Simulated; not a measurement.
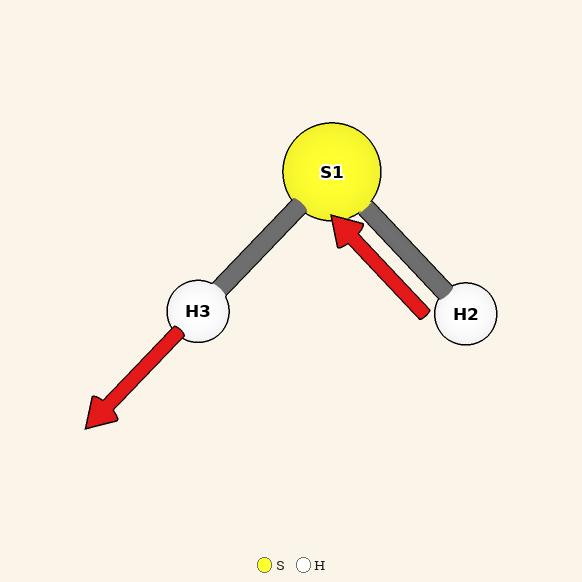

The arrows show one normal mode. Harmonic vibrations computed with RKS PBE0-D4/def2-TZVP at a stationary point of the same level.

Describe the motion.

Mostly out-of-phase stretching of 2 S–H bonds.

At what wavenumber does it lie?

2739 cm⁻¹; it is mode 3 of 3 counted from the lowest.

Time and hardware: the PBE0-D4/def2-TZVP vibrational analysis behind this (3 atoms in its input) needed 0.7 s (wall time) on 4 threads of Arm Neoverse V2. The host was shared with other jobs. The program was a development build.
